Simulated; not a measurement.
# Molecular dynamics, with input and output: GaHCl$_{3}$F (part 1 of 5)

- system: GaHCl$_{3}$F
- method: RKS B3LYP-D4/def2-SVP

It belongs to a series of runs on one base structure; here: dynamics from the highest image of the converged band. Figures and captions count atoms from 1; the log counts them from 0 in places.

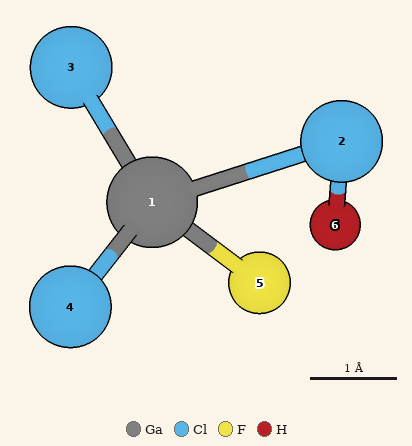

Fig. 1: The input geometry (ball-and-stick view, seen at a tilt; atoms are numbered from 1 in the order of the input). Sticks mark near contacts.

### The input
```yaml
crystal:
  periodic: [false, false, false]
  atoms:
    - { symbol: Ga, position_ang: [0.016987, -0.333719, -0.120569] }
    - { symbol: Cl, position_ang: [0.023742, 0.007046, 2.309777] }
    - { symbol: Cl, position_ang: [1.893568, 0.240105, -0.955585] }
    - { symbol: Cl, position_ang: [-1.887474, 0.163791, -0.941117] }
    - { symbol: F, position_ang: [0.052313, -2.039843, 0.65499] }
    - { symbol: H, position_ang: [0.046864, -1.34888, 1.802203] }
basis:
  gaussian: { orbitals: def2-SVP }
hamiltonian:
  xc: b3lyp
  dispersion: d4
md:
  timestep: 0.5
  n_steps: 200
  ensemble: nve
  temperature: 100.0
  initial_velocities: maxwell_boltzmann
  seed: 7156
```

Run on 2 threads of Arm Neoverse V1, 24 GiB of memory available, shared host.

Command:
```bash
dft run input.yaml --threads 2 --pin off --max-ram 3072MiB --backend cpu --events-out ev --progress --plain --runs-dir out
```

### What the program printed
```
Engine: dft, aarch64-unknown-linux-gnu
Functional definition: B3LYP
  parameter a0 = 0.2
  parameter ax = 0.72
  parameter ac = 0.81
  exchange = (1 - a0 - ax)*slater_x + ax*b88_x + a0*exact_x
  correlation = (1 - ac)*vwn_rpa_c + ac*lyp_c
1033 factors; integrals over basis functions are off by at most 3.2e-4 eV
mean field evaluation 1: about -92662.6997 eV, gradient 4.0e1 eV
mean field evaluation 2: about -92657.3716 eV, gradient 7.2e1 eV
mean field evaluation 4: about -92665.3331 eV, gradient 2.3e0 eV
mean field evaluation 8: about -92665.3554 eV, gradient 7.5e-2 eV
mean field evaluation 16: about -92665.3555 eV, gradient 4.7e-5 eV
mean field -92665.35545227 eV, -3405.3890020371 hartree, gradient 4.7e-5 eV, S^2 0.000000; 0 other end points of the search recorded, 0 dependent functions left out
the calculation of the forces begins
reference -92665.35569139 eV, -3405.3890108244 hartree; 46, 46 occupied and 59, 59 virtual orbitals, 1033 factors
md step     0: t =     0.00 fs  T =   100.0 K  F+E_penalty+E_count = -92665.69354126 eV  E_kin = 0.051704 eV  conserved = -92665.64183726 eV  (26 SCF iters)
these checks for a lower state are left out or cut short: starts, cluster_reference, orbital_swaps, neighbouring_geometries, increment
1033 factors; integrals over basis functions are off by at most 3.2e-4 eV
mean field -92665.35554409 eV, -3405.3890054113 hartree, gradient 2.3e-5 eV, S^2 0.000000; 0 other end points of the search recorded, 0 dependent functions left out
the calculation of the forces begins
reference -92665.35578321 eV, -3405.3890141990 hartree; 46, 46 occupied and 59, 59 virtual orbitals, 1033 factors
md step     1: t =     0.50 fs  T =   100.0 K  F+E_penalty+E_count = -92665.69351796 eV  E_kin = 0.051681 eV  conserved = -92665.64183698 eV  (24 SCF iters)
[... from here on the SCF iterations and repeated set-up lines of each step are left out, up to the last step ...]
md step     2: t =     1.00 fs  T =    99.8 K  F+E_penalty+E_count = -92665.69344853 eV  E_kin = 0.051612 eV  conserved = -92665.64183669 eV  (24 SCF iters)
md step     3: t =     1.50 fs  T =    99.6 K  F+E_penalty+E_count = -92665.69333739 eV  E_kin = 0.051501 eV  conserved = -92665.64183630 eV  (24 SCF iters)
md step     4: t =     2.00 fs  T =    99.3 K  F+E_penalty+E_count = -92665.69319012 eV  E_kin = 0.051354 eV  conserved = -92665.64183583 eV  (24 SCF iters)
md step     5: t =     2.50 fs  T =    99.0 K  F+E_penalty+E_count = -92665.69301330 eV  E_kin = 0.051178 eV  conserved = -92665.64183531 eV  (24 SCF iters)
md step     6: t =     3.00 fs  T =    98.6 K  F+E_penalty+E_count = -92665.69281442 eV  E_kin = 0.050980 eV  conserved = -92665.64183460 eV  (24 SCF iters)
md step     7: t =     3.50 fs  T =    98.2 K  F+E_penalty+E_count = -92665.69260222 eV  E_kin = 0.050768 eV  conserved = -92665.64183385 eV  (22 SCF iters)
md step     8: t =     4.00 fs  T =    97.8 K  F+E_penalty+E_count = -92665.69238645 eV  E_kin = 0.050553 eV  conserved = -92665.64183312 eV  (23 SCF iters)
md step     9: t =     4.50 fs  T =    97.4 K  F+E_penalty+E_count = -92665.69217788 eV  E_kin = 0.050346 eV  conserved = -92665.64183232 eV  (22 SCF iters)
md step    10: t =     5.00 fs  T =    97.0 K  F+E_penalty+E_count = -92665.69198852 eV  E_kin = 0.050157 eV  conserved = -92665.64183144 eV  (22 SCF iters)
md step    11: t =     5.50 fs  T =    96.7 K  F+E_penalty+E_count = -92665.69183163 eV  E_kin = 0.050001 eV  conserved = -92665.64183048 eV  (23 SCF iters)
md step    12: t =     6.00 fs  T =    96.5 K  F+E_penalty+E_count = -92665.69172185 eV  E_kin = 0.049892 eV  conserved = -92665.64182944 eV  (22 SCF iters)
md step    13: t =     6.50 fs  T =    96.4 K  F+E_penalty+E_count = -92665.69167523 eV  E_kin = 0.049847 eV  conserved = -92665.64182829 eV  (23 SCF iters)
md step    14: t =     7.00 fs  T =    96.5 K  F+E_penalty+E_count = -92665.69170935 eV  E_kin = 0.049882 eV  conserved = -92665.64182705 eV  (22 SCF iters)
md step    15: t =     7.50 fs  T =    96.7 K  F+E_penalty+E_count = -92665.69184343 eV  E_kin = 0.050018 eV  conserved = -92665.64182570 eV  (22 SCF iters)
md step    16: t =     8.00 fs  T =    97.2 K  F+E_penalty+E_count = -92665.69209843 eV  E_kin = 0.050274 eV  conserved = -92665.64182424 eV  (23 SCF iters)
md step    17: t =     8.50 fs  T =    98.0 K  F+E_penalty+E_count = -92665.69249707 eV  E_kin = 0.050675 eV  conserved = -92665.64182254 eV  (23 SCF iters)
md step    18: t =     9.00 fs  T =    99.1 K  F+E_penalty+E_count = -92665.69306438 eV  E_kin = 0.051244 eV  conserved = -92665.64182083 eV  (23 SCF iters)
md step    19: t =     9.50 fs  T =   100.6 K  F+E_penalty+E_count = -92665.69382713 eV  E_kin = 0.052008 eV  conserved = -92665.64181900 eV  (23 SCF iters)
md step    20: t =    10.00 fs  T =   102.5 K  F+E_penalty+E_count = -92665.69481440 eV  E_kin = 0.052997 eV  conserved = -92665.64181711 eV  (23 SCF iters)
md step    21: t =    10.50 fs  T =   104.9 K  F+E_penalty+E_count = -92665.69605721 eV  E_kin = 0.054242 eV  conserved = -92665.64181506 eV  (24 SCF iters)
md step    22: t =    11.00 fs  T =   107.9 K  F+E_penalty+E_count = -92665.69758880 eV  E_kin = 0.055776 eV  conserved = -92665.64181293 eV  (26 SCF iters)
md step    23: t =    11.50 fs  T =   111.5 K  F+E_penalty+E_count = -92665.69944397 eV  E_kin = 0.057633 eV  conserved = -92665.64181080 eV  (27 SCF iters)
md step    24: t =    12.00 fs  T =   115.8 K  F+E_penalty+E_count = -92665.70165849 eV  E_kin = 0.059850 eV  conserved = -92665.64180873 eV  (28 SCF iters)
md step    25: t =    12.50 fs  T =   120.8 K  F+E_penalty+E_count = -92665.70426801 eV  E_kin = 0.062461 eV  conserved = -92665.64180690 eV  (28 SCF iters)
md step    26: t =    13.00 fs  T =   126.7 K  F+E_penalty+E_count = -92665.70730604 eV  E_kin = 0.065501 eV  conserved = -92665.64180550 eV  (27 SCF iters)
md step    27: t =    13.50 fs  T =   133.4 K  F+E_penalty+E_count = -92665.71080164 eV  E_kin = 0.068996 eV  conserved = -92665.64180527 eV  (27 SCF iters)
md step    28: t =    14.00 fs  T =   141.1 K  F+E_penalty+E_count = -92665.71477352 eV  E_kin = 0.072968 eV  conserved = -92665.64180580 eV  (27 SCF iters)
md step    29: t =    14.50 fs  T =   149.7 K  F+E_penalty+E_count = -92665.71922586 eV  E_kin = 0.077419 eV  conserved = -92665.64180731 eV  (28 SCF iters)
md step    30: t =    15.00 fs  T =   159.2 K  F+E_penalty+E_count = -92665.72414285 eV  E_kin = 0.082330 eV  conserved = -92665.64181240 eV  (27 SCF iters)
md step    31: t =    15.50 fs  T =   169.5 K  F+E_penalty+E_count = -92665.72947400 eV  E_kin = 0.087654 eV  conserved = -92665.64182031 eV  (28 SCF iters)
md step    32: t =    16.00 fs  T =   180.4 K  F+E_penalty+E_count = -92665.73512941 eV  E_kin = 0.093297 eV  conserved = -92665.64183212 eV  (27 SCF iters)
md step    33: t =    16.50 fs  T =   191.7 K  F+E_penalty+E_count = -92665.74096912 eV  E_kin = 0.099121 eV  conserved = -92665.64184822 eV  (27 SCF iters)
md step    34: t =    17.00 fs  T =   202.9 K  F+E_penalty+E_count = -92665.74679963 eV  E_kin = 0.104932 eV  conserved = -92665.64186791 eV  (26 SCF iters)
md step    35: t =    17.50 fs  T =   213.7 K  F+E_penalty+E_count = -92665.75238233 eV  E_kin = 0.110492 eV  conserved = -92665.64189045 eV  (26 SCF iters)
md step    36: t =    18.00 fs  T =   223.5 K  F+E_penalty+E_count = -92665.75745584 eV  E_kin = 0.115543 eV  conserved = -92665.64191237 eV  (26 SCF iters)
md step    37: t =    18.50 fs  T =   231.8 K  F+E_penalty+E_count = -92665.76178596 eV  E_kin = 0.119857 eV  conserved = -92665.64192858 eV  (26 SCF iters)
md step    38: t =    19.00 fs  T =   238.5 K  F+E_penalty+E_count = -92665.76523878 eV  E_kin = 0.123306 eV  conserved = -92665.64193258 eV  (27 SCF iters)
md step    39: t =    19.50 fs  T =   243.6 K  F+E_penalty+E_count = -92665.76786895 eV  E_kin = 0.125949 eV  conserved = -92665.64191962 eV  (26 SCF iters)
md step    40: t =    20.00 fs  T =   247.8 K  F+E_penalty+E_count = -92665.76998816 eV  E_kin = 0.128100 eV  conserved = -92665.64188791 eV  (27 SCF iters)
md step    41: t =    20.50 fs  T =   252.1 K  F+E_penalty+E_count = -92665.77217368 eV  E_kin = 0.130330 eV  conserved = -92665.64184337 eV  (26 SCF iters)
md step    42: t =    21.00 fs  T =   257.9 K  F+E_penalty+E_count = -92665.77516736 eV  E_kin = 0.133367 eV  conserved = -92665.64179988 eV  (25 SCF iters)
md step    43: t =    21.50 fs  T =   266.7 K  F+E_penalty+E_count = -92665.77966031 eV  E_kin = 0.137885 eV  conserved = -92665.64177557 eV  (28 SCF iters)
md step    44: t =    22.00 fs  T =   279.0 K  F+E_penalty+E_count = -92665.78602286 eV  E_kin = 0.144238 eV  conserved = -92665.64178474 eV  (27 SCF iters)
md step    45: t =    22.50 fs  T =   294.5 K  F+E_penalty+E_count = -92665.79409860 eV  E_kin = 0.152269 eV  conserved = -92665.64182971 eV  (27 SCF iters)
md step    46: t =    23.00 fs  T =   311.9 K  F+E_penalty+E_count = -92665.80317929 eV  E_kin = 0.161281 eV  conserved = -92665.64189816 eV  (27 SCF iters)
md step    47: t =    23.50 fs  T =   329.2 K  F+E_penalty+E_count = -92665.81219707 eV  E_kin = 0.170229 eV  conserved = -92665.64196821 eV  (27 SCF iters)
md step    48: t =    24.00 fs  T =   344.3 K  F+E_penalty+E_count = -92665.82005880 eV  E_kin = 0.178041 eV  conserved = -92665.64201805 eV  (27 SCF iters)
md step    49: t =    24.50 fs  T =   355.8 K  F+E_penalty+E_count = -92665.82598107 eV  E_kin = 0.183947 eV  conserved = -92665.64203404 eV  (28 SCF iters)
md step    50: t =    25.00 fs  T =   363.0 K  F+E_penalty+E_count = -92665.82970337 eV  E_kin = 0.187690 eV  conserved = -92665.64201375 eV  (28 SCF iters, 3 dispersion substeps)
md step    51: t =    25.50 fs  T =   366.6 K  F+E_penalty+E_count = -92665.83153017 eV  E_kin = 0.189566 eV  conserved = -92665.64196452 eV  (27 SCF iters, 3 dispersion substeps)
md step    52: t =    26.00 fs  T =   368.1 K  F+E_penalty+E_count = -92665.83222480 eV  E_kin = 0.190326 eV  conserved = -92665.64189887 eV  (27 SCF iters, 3 dispersion substeps)
md step    53: t =    26.50 fs  T =   369.4 K  F+E_penalty+E_count = -92665.83281695 eV  E_kin = 0.190986 eV  conserved = -92665.64183051 eV  (28 SCF iters, 3 dispersion substeps)
md step    54: t =    27.00 fs  T =   372.5 K  F+E_penalty+E_count = -92665.83438333 eV  E_kin = 0.192611 eV  conserved = -92665.64177218 eV  (22 SCF iters, 3 dispersion substeps)
md step    55: t =    27.50 fs  T =   379.3 K  F+E_penalty+E_count = -92665.83784105 eV  E_kin = 0.196106 eV  conserved = -92665.64173485 eV  (22 SCF iters, 3 dispersion substeps)
md step    56: t =    28.00 fs  T =   390.8 K  F+E_penalty+E_count = -92665.84377312 eV  E_kin = 0.202046 eV  conserved = -92665.64172708 eV  (22 SCF iters, 3 dispersion substeps)
md step    57: t =    28.50 fs  T =   407.2 K  F+E_penalty+E_count = -92665.85229630 eV  E_kin = 0.210542 eV  conserved = -92665.64175405 eV  (28 SCF iters, 3 dispersion substeps)
md step    58: t =    29.00 fs  T =   427.8 K  F+E_penalty+E_count = -92665.86298398 eV  E_kin = 0.221168 eV  conserved = -92665.64181598 eV  (26 SCF iters, 3 dispersion substeps)
md step    59: t =    29.50 fs  T =   450.6 K  F+E_penalty+E_count = -92665.87487000 eV  E_kin = 0.232963 eV  conserved = -92665.64190717 eV  (26 SCF iters, 3 dispersion substeps)
md step    60: t =    30.00 fs  T =   473.0 K  F+E_penalty+E_count = -92665.88656668 eV  E_kin = 0.244556 eV  conserved = -92665.64201023 eV  (26 SCF iters, 3 dispersion substeps)
md step    61: t =    30.50 fs  T =   492.1 K  F+E_penalty+E_count = -92665.89654863 eV  E_kin = 0.254452 eV  conserved = -92665.64209643 eV  (26 SCF iters, 3 dispersion substeps)
md step    62: t =    31.00 fs  T =   505.7 K  F+E_penalty+E_count = -92665.90360505 eV  E_kin = 0.261475 eV  conserved = -92665.64212990 eV  (24 SCF iters, 3 dispersion substeps)
md step    63: t =    31.50 fs  T =   513.1 K  F+E_penalty+E_count = -92665.90737921 eV  E_kin = 0.265297 eV  conserved = -92665.64208229 eV  (26 SCF iters, 3 dispersion substeps)
md step    64: t =    32.00 fs  T =   516.0 K  F+E_penalty+E_count = -92665.90876639 eV  E_kin = 0.266812 eV  conserved = -92665.64195484 eV  (26 SCF iters, 3 dispersion substeps)
md step    65: t =    32.50 fs  T =   518.4 K  F+E_penalty+E_count = -92665.90984633 eV  E_kin = 0.268052 eV  conserved = -92665.64179387 eV  (26 SCF iters, 3 dispersion substeps)
md step    66: t =    33.00 fs  T =   525.0 K  F+E_penalty+E_count = -92665.91314666 eV  E_kin = 0.271469 eV  conserved = -92665.64167793 eV  (28 SCF iters, 3 dispersion substeps)
md step    67: t =    33.50 fs  T =   539.2 K  F+E_penalty+E_count = -92665.92045112 eV  E_kin = 0.278777 eV  conserved = -92665.64167372 eV  (22 SCF iters, 3 dispersion substeps)
md step    68: t =    34.00 fs  T =   560.9 K  F+E_penalty+E_count = -92665.93181542 eV  E_kin = 0.290027 eV  conserved = -92665.64178837 eV  (22 SCF iters, 3 dispersion substeps)
md step    69: t =    34.50 fs  T =   587.0 K  F+E_penalty+E_count = -92665.94546686 eV  E_kin = 0.303503 eV  conserved = -92665.64196373 eV  (27 SCF iters, 3 dispersion substeps)
md step    70: t =    35.00 fs  T =   612.2 K  F+E_penalty+E_count = -92665.95867237 eV  E_kin = 0.316555 eV  conserved = -92665.64211692 eV  (28 SCF iters, 3 dispersion substeps)
md step    71: t =    35.50 fs  T =   632.1 K  F+E_penalty+E_count = -92665.96899155 eV  E_kin = 0.326802 eV  conserved = -92665.64219002 eV  (28 SCF iters, 3 dispersion substeps)
md step    72: t =    36.00 fs  T =   644.1 K  F+E_penalty+E_count = -92665.97518412 eV  E_kin = 0.333013 eV  conserved = -92665.64217109 eV  (27 SCF iters, 3 dispersion substeps)
md step    73: t =    36.50 fs  T =   648.6 K  F+E_penalty+E_count = -92665.97743436 eV  E_kin = 0.335350 eV  conserved = -92665.64208430 eV  (31 SCF iters, 3 dispersion substeps)
md step    74: t =    37.00 fs  T =   648.0 K  F+E_penalty+E_count = -92665.97701711 eV  E_kin = 0.335049 eV  conserved = -92665.64196764 eV  (31 SCF iters, 3 dispersion substeps)
md step    75: t =    37.50 fs  T =   645.7 K  F+E_penalty+E_count = -92665.97572585 eV  E_kin = 0.333871 eV  conserved = -92665.64185459 eV  (31 SCF iters, 3 dispersion substeps)
md step    76: t =    38.00 fs  T =   645.1 K  F+E_penalty+E_count = -92665.97532970 eV  E_kin = 0.333560 eV  conserved = -92665.64176984 eV  (24 SCF iters, 3 dispersion substeps)
md step    77: t =    38.50 fs  T =   648.8 K  F+E_penalty+E_count = -92665.97716875 eV  E_kin = 0.335441 eV  conserved = -92665.64172819 eV  (24 SCF iters, 3 dispersion substeps)
md step    78: t =    39.00 fs  T =   657.9 K  F+E_penalty+E_count = -92665.98190378 eV  E_kin = 0.340167 eV  conserved = -92665.64173667 eV  (24 SCF iters, 3 dispersion substeps)
md step    79: t =    39.50 fs  T =   672.3 K  F+E_penalty+E_count = -92665.98939355 eV  E_kin = 0.347597 eV  conserved = -92665.64179689 eV  (24 SCF iters, 3 dispersion substeps)
md step    80: t =    40.00 fs  T =   690.0 K  F+E_penalty+E_count = -92665.99868203 eV  E_kin = 0.356780 eV  conserved = -92665.64190209 eV  (26 SCF iters, 3 dispersion substeps)
md step    81: t =    40.50 fs  T =   708.0 K  F+E_penalty+E_count = -92666.00812314 eV  E_kin = 0.366089 eV  conserved = -92665.64203421 eV  (30 SCF iters, 3 dispersion substeps)
md step    82: t =    41.00 fs  T =   722.5 K  F+E_penalty+E_count = -92666.01569502 eV  E_kin = 0.373536 eV  conserved = -92665.64215935 eV  (30 SCF iters, 3 dispersion substeps)
md step    83: t =    41.50 fs  T =   729.8 K  F+E_penalty+E_count = -92666.01955312 eV  E_kin = 0.377324 eV  conserved = -92665.64222959 eV  (29 SCF iters, 3 dispersion substeps)
md step    84: t =    42.00 fs  T =   728.3 K  F+E_penalty+E_count = -92666.01877359 eV  E_kin = 0.376575 eV  conserved = -92665.64219818 eV  (29 SCF iters, 3 dispersion substeps)
md step    85: t =    42.50 fs  T =   719.5 K  F+E_penalty+E_count = -92666.01403487 eV  E_kin = 0.371985 eV  conserved = -92665.64205018 eV  (29 SCF iters, 3 dispersion substeps)
md step    86: t =    43.00 fs  T =   707.8 K  F+E_penalty+E_count = -92666.00777397 eV  E_kin = 0.365940 eV  conserved = -92665.64183390 eV  (29 SCF iters, 3 dispersion substeps)
md step    87: t =    43.50 fs  T =   699.6 K  F+E_penalty+E_count = -92666.00339353 eV  E_kin = 0.361738 eV  conserved = -92665.64165587 eV  (29 SCF iters, 3 dispersion substeps)
md step    88: t =    44.00 fs  T =   700.2 K  F+E_penalty+E_count = -92666.00363902 eV  E_kin = 0.362019 eV  conserved = -92665.64162039 eV  (23 SCF iters, 3 dispersion substeps)
md step    89: t =    44.50 fs  T =   710.4 K  F+E_penalty+E_count = -92666.00904931 eV  E_kin = 0.367297 eV  conserved = -92665.64175226 eV  (24 SCF iters, 3 dispersion substeps)
md step    90: t =    45.00 fs  T =   726.5 K  F+E_penalty+E_count = -92666.01759720 eV  E_kin = 0.375622 eV  conserved = -92665.64197530 eV  (30 SCF iters, 3 dispersion substeps)
md step    91: t =    45.50 fs  T =   742.0 K  F+E_penalty+E_count = -92666.02582328 eV  E_kin = 0.383653 eV  conserved = -92665.64217007 eV  (30 SCF iters, 3 dispersion substeps)
md step    92: t =    46.00 fs  T =   751.2 K  F+E_penalty+E_count = -92666.03063589 eV  E_kin = 0.388383 eV  conserved = -92665.64225271 eV  (30 SCF iters, 3 dispersion substeps)
md step    93: t =    46.50 fs  T =   751.2 K  F+E_penalty+E_count = -92666.03062484 eV  E_kin = 0.388416 eV  conserved = -92665.64220902 eV  (28 SCF iters, 3 dispersion substeps)
md step    94: t =    47.00 fs  T =   743.2 K  F+E_penalty+E_count = -92666.02634356 eV  E_kin = 0.384266 eV  conserved = -92665.64207746 eV  (30 SCF iters, 3 dispersion substeps)
md step    95: t =    47.50 fs  T =   730.8 K  F+E_penalty+E_count = -92666.01976392 eV  E_kin = 0.377849 eV  conserved = -92665.64191460 eV  (31 SCF iters, 3 dispersion substeps)
md step    96: t =    48.00 fs  T =   718.8 K  F+E_penalty+E_count = -92666.01340396 eV  E_kin = 0.371633 eV  conserved = -92665.64177123 eV  (24 SCF iters, 3 dispersion substeps)
md step    97: t =    48.50 fs  T =   711.4 K  F+E_penalty+E_count = -92666.00951175 eV  E_kin = 0.367828 eV  conserved = -92665.64168378 eV  (24 SCF iters, 3 dispersion substeps)
md step    98: t =    49.00 fs  T =   711.3 K  F+E_penalty+E_count = -92666.00946521 eV  E_kin = 0.367791 eV  conserved = -92665.64167404 eV  (24 SCF iters, 3 dispersion substeps)
md step    99: t =    49.50 fs  T =   718.8 K  F+E_penalty+E_count = -92666.01341071 eV  E_kin = 0.371660 eV  conserved = -92665.64175029 eV  (26 SCF iters, 3 dispersion substeps)
md step   100: t =    50.00 fs  T =   731.5 K  F+E_penalty+E_count = -92666.02014231 eV  E_kin = 0.378239 eV  conserved = -92665.64190352 eV  (29 SCF iters, 3 dispersion substeps)
md step   101: t =    50.50 fs  T =   745.0 K  F+E_penalty+E_count = -92666.02727957 eV  E_kin = 0.385180 eV  conserved = -92665.64209943 eV  (29 SCF iters, 3 dispersion substeps)
md step   102: t =    51.00 fs  T =   753.5 K  F+E_penalty+E_count = -92666.03185435 eV  E_kin = 0.389582 eV  conserved = -92665.64227218 eV  (29 SCF iters, 3 dispersion substeps)
md step   103: t =    51.50 fs  T =   752.4 K  F+E_penalty+E_count = -92666.03136646 eV  E_kin = 0.389032 eV  conserved = -92665.64233467 eV  (29 SCF iters, 3 dispersion substeps)
md step   104: t =    52.00 fs  T =   740.5 K  F+E_penalty+E_count = -92666.02510447 eV  E_kin = 0.382884 eV  conserved = -92665.64222054 eV  (29 SCF iters, 3 dispersion substeps)
md step   105: t =    52.50 fs  T =   721.6 K  F+E_penalty+E_count = -92666.01506699 eV  E_kin = 0.373117 eV  conserved = -92665.64195005 eV  (29 SCF iters, 3 dispersion substeps)
md step   106: t =    53.00 fs  T =   703.8 K  F+E_penalty+E_count = -92666.00553454 eV  E_kin = 0.363871 eV  conserved = -92665.64166402 eV  (28 SCF iters, 3 dispersion substeps)
md step   107: t =    53.50 fs  T =   695.0 K  F+E_penalty+E_count = -92666.00089764 eV  E_kin = 0.359347 eV  conserved = -92665.64155100 eV  (28 SCF iters, 3 dispersion substeps)
md step   108: t =    54.00 fs  T =   698.5 K  F+E_penalty+E_count = -92666.00285799 eV  E_kin = 0.361159 eV  conserved = -92665.64169911 eV  (29 SCF iters, 3 dispersion substeps)
md step   109: t =    54.50 fs  T =   710.1 K  F+E_penalty+E_count = -92666.00915881 eV  E_kin = 0.367146 eV  conserved = -92665.64201264 eV  (30 SCF iters, 3 dispersion substeps)
```

Run time: the B3LYP-D4/def2-SVP dynamics run behind this (6 atoms in its input) needed 12 min of wall time on 2 threads of Arm Neoverse V1. The machine was shared, so the time is rough. The program was a development build.
